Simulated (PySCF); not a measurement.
# C6H8: runs on many settings, part 2 of 2

PySCF 2.14.0. Atoms count from 0. The steps go on from the part before.

## 5. Ultraviolet spectrum: BLYP/def2-SVPD

Job settings and geometry (Å):

```
{"job": {"kind": "uv", "xc": "BLYP", "basis": "def2-SVPD", "nstates": 6, "ntriplets": 0, "tda": true, "grid": 3}, "charge": 0, "multiplicity": 1}
C      2.923691    -0.762119    -0.214737
C      2.110027     0.104350    -0.040006
C      1.185286     1.146971     0.178672
C     -0.123945     1.047294    -0.044408
C     -0.816918    -0.178772    -0.540442
C     -1.896279    -0.632891     0.442485
H      3.629025    -1.523046    -0.369434
H      1.616957     2.069842     0.546680
H     -0.761525     1.899488     0.151851
H     -1.286232     0.043204    -1.504204
H     -0.088773    -0.977562    -0.691294
H     -1.452424    -0.870327     1.406761
H     -2.403633    -1.518642     0.067960
H     -2.635937     0.151737     0.587949
```

Level: TDA BLYP/def2-SVPD, vertical, gas phase, core orbitals frozen in the response.

Log:

```text
coarse grid: 11480 points
cycle   1  E = -232.9260881063  dE =  4.759e-01  |g| = 5.774e-01  |ddm| = 1.785e+01
cycle   2  E = -232.8339335594  dE =  9.215e-02  |g| = 8.081e-01  |ddm| = 4.508e+00
cycle   3  E = -233.0205298463  dE = -1.866e-01  |g| = 1.255e-01  |ddm| = 1.846e+00
cycle   4  E = -233.0219399669  dE = -1.410e-03  |g| = 1.007e-01  |ddm| = 4.510e-01
cycle   5  E = -233.0246015481  dE = -2.662e-03  |g| = 2.303e-02  |ddm| = 1.688e-01
cycle   6  E = -233.0247353512  dE = -1.338e-04  |g| = 7.391e-03  |ddm| = 5.890e-02
cycle   7  E = -233.0247471288  dE = -1.178e-05  |g| = 3.697e-03  |ddm| = 2.263e-02
cycle   8  E = -233.0247508597  dE = -3.731e-06  |g| = 6.643e-04  |ddm| = 6.701e-03
final grid: 163176 points
cycle   9  E = -233.0841772094  dE = -5.469e-05  |g| = 7.957e-03  |ddm| = 2.746e-01
cycle  10  E = -233.0841504812  dE =  2.673e-05  |g| = 1.270e-02  |ddm| = 4.223e-02
cycle  11  E = -233.0841917946  dE = -4.131e-05  |g| = 3.089e-03  |ddm| = 2.486e-02
cycle  12  E = -233.0841945986  dE = -2.804e-06  |g| = 3.372e-04  |ddm| = 5.322e-03
cycle  13  E = -233.0841946206  dE = -2.203e-08  |g| = 1.655e-04  |ddm| = 1.321e-03
cycle  14  E = -233.0841946252  dE = -4.557e-09  |g| = 1.043e-04  |ddm| = 3.945e-04
cycle  15  E = -233.0841946280  dE = -2.839e-09  |g| = 2.399e-05  |ddm| = 1.754e-04
cycle  16  E = -233.0841946282  dE = -1.571e-10  |g| = 4.388e-06  |ddm| = 6.794e-05
converged SCF energy = -233.0841946282

Static polarisability (au): isotropic 76.754, principal 54.259 69.161 106.842

Singlet excitations
state   eV       nm        f      main configurations
  1   5.0710    244.5   0.00062   H-1->L 0.99
  2   5.5451    223.6   0.31558   H->L 0.67, H-1->L+1 0.10
  3   5.7068    217.3   0.01650   H->L+1 0.94
  4   6.0948    203.4   0.01413   H->L+2 0.92
  5   6.4748    191.5   0.01738   H->L+3 0.98
  6   6.7547    183.6   0.02233   H-3->L 0.67, H-2->L 0.22
```

Wall time 40 s (1 thread of Intel Xeon at 2.60GHz, shared host); peak memory 0.68 GiB.

Frontier orbitals and where they lie:

```csv
orbital,eV,atoms
HOMO−3,-8.26,"C4 26 %, C5 17 %, H10 16 %"
HOMO−2,-7.90,"C1 29 %, C2 23 %, C0 18 %"
HOMO−1,-6.55,"C0 42 %, C1 39 %, C2 7 %"
HOMO,-5.68,"C0 25 %, C3 23 %, C1 19 %"
LUMO,-1.51,"C3 29 %, C2 20 %, C0 18 %"
LUMO+1,-0.01,"C0 21 %, C1 18 %, C2 13 %"
LUMO+2,0.35,"C5 19 %, C0 15 %, C1 12 %"
```

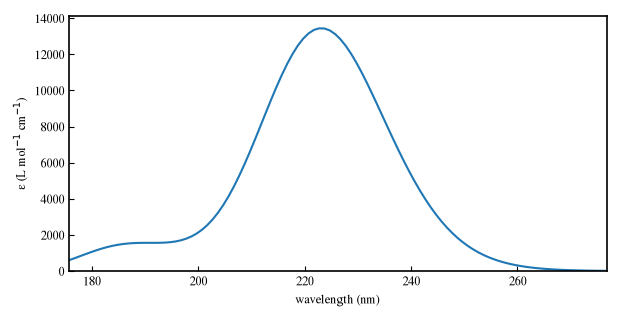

Absorption spectrum: each of the 6 states is a Gaussian band of 0.4 eV half-width at 1/e. Beyond the last state computed it falls off for lack of states.

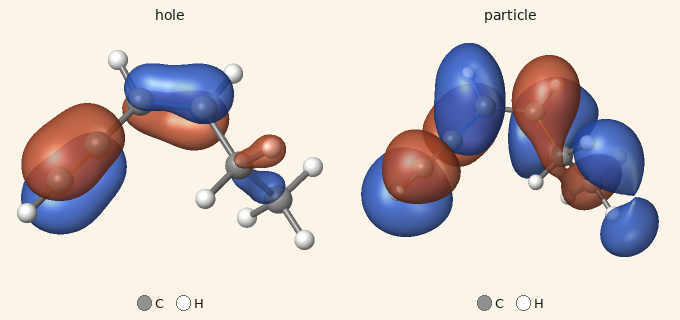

Leading natural transition orbitals of singlet state 2: the electron leaves the hole (left) for the particle orbital (right).

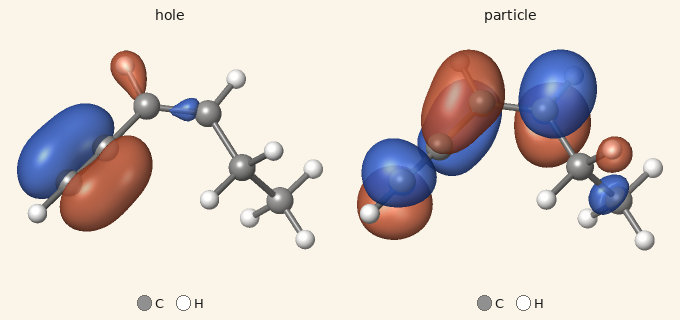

Leading natural transition orbitals of singlet state 1: the electron leaves the hole (left) for the particle orbital (right).

Further results of this job:

```
           property  computed
  dipole moment (D)      0.81
polarisability (Å³)     11.37
 HOMO–LUMO gap (eV)      4.17
      −ε(HOMO) (eV)      5.68
```

## 6. NMR shieldings: OLYP/pcSseg-1

The job, as its differences from that of step 5:

```diff
@@ -1,2 +1,2 @@
-{"job": {"kind": "uv", "xc": "BLYP", "basis": "def2-SVPD", "nstates": 6, "ntriplets": 0, "tda": true, "grid": 3}, "charge": 0, "multiplicity": 1}
+{"job": {"kind": "nmr", "xc": "OLYP", "basis": "pcSseg-1", "pop": true, "scf": {"aux": "def2-universal-jkfit"}}, "charge": 0, "multiplicity": 1}
 C      2.923691    -0.762119    -0.214737
```

With the program's defaults for keys left out, this is: GIAO OLYP/pcSseg-1 NMR shielding, non-relativistic, gas phase.

Log:

```text
final grid: 110224 points
cycle   1  E = -233.1524189195  dE =  5.171e-01  |g| = 5.539e-01  |ddm| = 3.493e+00
cycle   2  E = -233.0933441677  dE =  5.907e-02  |g| = 7.185e-01  |ddm| = 1.455e+00
cycle   3  E = -233.2380487158  dE = -1.447e-01  |g| = 1.190e-01  |ddm| = 9.070e-01
cycle   4  E = -233.2399681840  dE = -1.919e-03  |g| = 7.903e-02  |ddm| = 1.425e-01
cycle   5  E = -233.2416005458  dE = -1.632e-03  |g| = 1.891e-02  |ddm| = 6.908e-02
cycle   6  E = -233.2416923824  dE = -9.184e-05  |g| = 4.874e-03  |ddm| = 2.044e-02
cycle   7  E = -233.2416964864  dE = -4.104e-06  |g| = 3.083e-03  |ddm| = 7.361e-03
cycle   8  E = -233.2416990229  dE = -2.536e-06  |g| = 6.367e-04  |ddm| = 2.947e-03
cycle   9  E = -233.2416991249  dE = -1.020e-07  |g| = 1.606e-04  |ddm| = 7.683e-04
cycle  10  E = -233.2416991311  dE = -6.253e-09  |g| = 5.613e-05  |ddm| = 2.443e-04
cycle  11  E = -233.2416991320  dE = -8.827e-10  |g| = 9.543e-06  |ddm| = 7.496e-05
converged SCF energy = -233.2416991320

GIAO shielding tensors (ppm)
atom      isotropic    diamagn.    paramagn.     s11        s22        s33       span
  0 C       98.709     254.975    -156.266     41.872     57.742    196.514    154.642
  1 C      100.722     254.336    -153.614      4.360     10.025    287.782    283.422
  2 C       75.696     253.271    -177.575    -13.621     91.723    148.986    162.607
  3 C       32.029     255.556    -223.528    -90.896     39.543    147.440    238.336
  4 C      151.836     246.480     -94.644    136.232    157.462    161.813     25.580
  5 C      166.491     245.696     -79.205    156.326    160.198    182.948     26.622
  6 H       28.920      35.373      -6.453     25.213     25.702     35.845     10.631
  7 H       26.075      29.211      -3.136     22.685     27.194     28.346      5.661
  8 H       25.539      32.244      -6.705     22.612     25.255     28.750      6.138
  9 H       29.542      29.772      -0.230     25.371     28.114     35.141      9.770
 10 H       28.602      31.798      -3.196     24.280     28.246     33.281      9.002
 11 H       30.824      30.273       0.551     26.949     29.569     35.954      9.005
 12 H       30.434      28.730       1.704     26.426     27.956     36.920     10.494
 13 H       30.691      29.365       1.326     27.037     28.776     36.261      9.224
```

It took 23 s on 1 thread of Intel Xeon at 2.60GHz, shared host; peak memory 0.68 GiB.

In short: δ C3 151.3, C2 107.6, C0 84.6, C1 82.6, H8 6.20, H7 5.67 ppm.

## 7. Comparing the runs: NMR shifts

Shifts (ppm) of some atoms, chosen among heavy atoms and hydrogens apart, with basis size and wall time:

```
               run     C3     C2    C0    C1    C4    H8    H6  functions  time
        PBE0/pcJ-1  160.5  115.2  92.4  85.3  29.9  6.42  2.95        242  43 s
    WP04/def2-SVPD  143.5  102.6  73.7  69.6  28.0  6.14  2.59        184  24 s
CAM-B3LYP/pcSseg-1  161.7  116.3  92.5  84.4  29.0  6.25  2.79        142  33 s
     OLYP/pcSseg-1  151.3  107.6  84.6  82.6  31.5  6.20  2.82        142  23 s
```

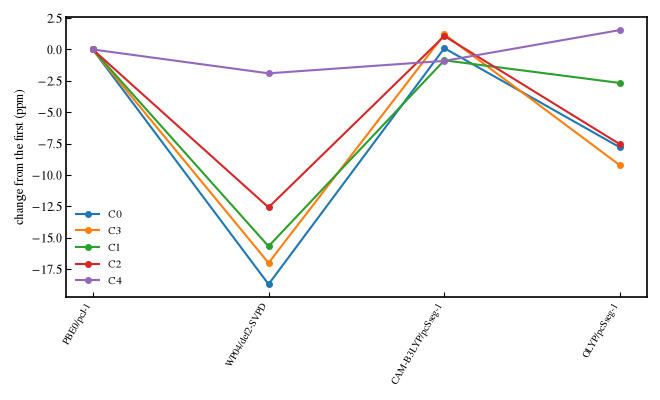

How five of the tabulated atoms move from run to run.

## 8. Results

The summary covers parts 1 to 2.

| quantity | value |
| --- | --- |
| 13C shifts against TMS (PBE0/pcJ-1) | 160.5, 115.2, 92.4, 85.3, 29.9, 15.9 ppm |
| 1H shifts against TMS (PBE0/pcJ-1, means over atoms taken as alike) | 6.42, 5.76, 2.95, 2.58, 1.08 ppm |
| potential on the surface of density 0.002 e/bohr³, 1st and 99th percentile | -0.89 V and 1.31 V |
| lowest singlet (BLYP/def2-SVPD) | 5.07 eV (244 nm), f = 0.001 |
| brightest single state of those computed | state 2, 5.55 eV, f = 0.316 |
| range of the shift of C0 | 73.7 to 92.5 ppm |

In words: Single values in the summary come from the first sound run of each kind (PBE0/pcJ-1; BLYP/def2-SVPD), which need not be the best level. At PBE0/pcJ-1: The largest span, 298 ppm, is at C1, where the paramagnetic term is -147 ppm. At PBE0/pcJ-1, counted by nearest atom on the grid, the HOMO lies on C0, C3 about 26 % each; C2 18 %, the LUMO on C3 29 %; C0, C2 about 18 % each. The lowest singlet, at 5.07 eV, is HOMO−1→LUMO 0.99 and is dark; of the 6 states computed, the strongest absorption comes from state 2 at 5.55 eV. In ppm, C0 moves most: its shift spreads over 18.8 ppm, from 73.7 (WP04/def2-SVPD) to 92.5 (CAM-B3LYP/pcSseg-1).
